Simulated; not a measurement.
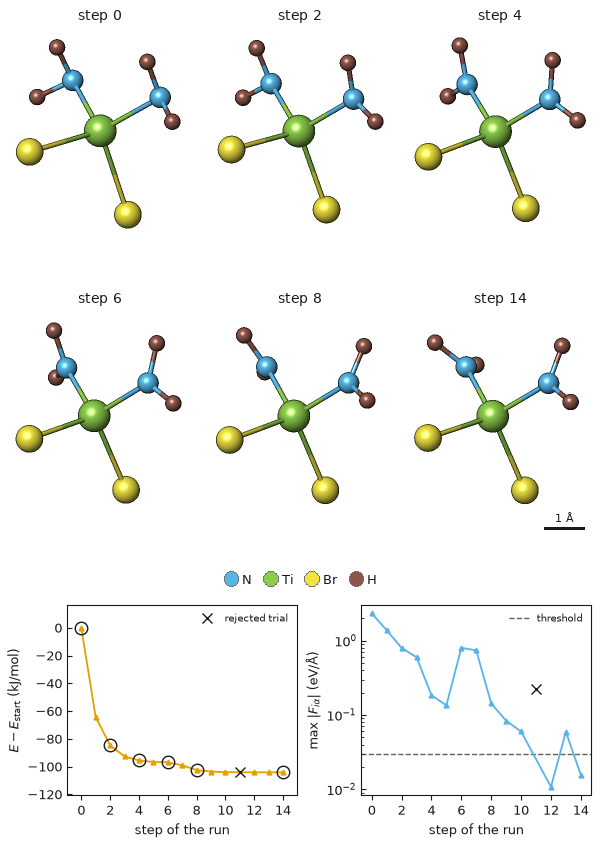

Frames of a relaxation of TiN₂H₄Br₂ (coarse preliminary run), marked on the history of the run. A ball-and-stick model, seen from a free direction.

The start comes from a force field.

All numbers below come from an electronic-structure code, RKS PBE-D4/def2-SVP. Set-up: force threshold 0.03 eV/Å; at most 200 steps.

### Describe the path.

The energy falls by 104.1 kJ/mol in 13 accepted moves (14 points after the start). Largest force component: 2.3 eV/Å at the start, 0.016 eV/Å at the end. The line search rejected the trial step at point 11 of the run, counted from 0. The forces were under the threshold at step 12 (counted from 0), but the run went on from there. An H atom moves most after the best rigid fit: 1.08 Å. Largest moves by element: H 1.08 Å, N 0.44 Å, Ti 0.25 Å, Br 0.20 Å. Some distances before and after: N–Ti 2.042 → 1.853 Å, Br–Ti 2.507 → 2.379 Å, N–Ti 1.984 → 1.860 Å, Br–Ti 2.484 → 2.379 Å. Among the angles between lasting bonds that change: Ti–N–H 105.7° → 124.1°, Ti–N–H 110.2° → 127.7°, Ti–N–H 107.9° → 124.2°. Cost: 37 s on 4 threads of Arm Neoverse V1 (shared host). From step 0 to 2: an N atom moves most (0.22 Å), energy −84.6 kJ/mol. From step 2 to 4: a Br atom moves most (0.21 Å), energy −10.9 kJ/mol. From step 4 to 6: an H atom moves most (0.24 Å), energy −1.33 kJ/mol. From step 6 to 8: an H atom moves most (0.32 Å), energy −5.58 kJ/mol. From step 8 to 14: an H atom moves most (0.34 Å), energy −1.65 kJ/mol.
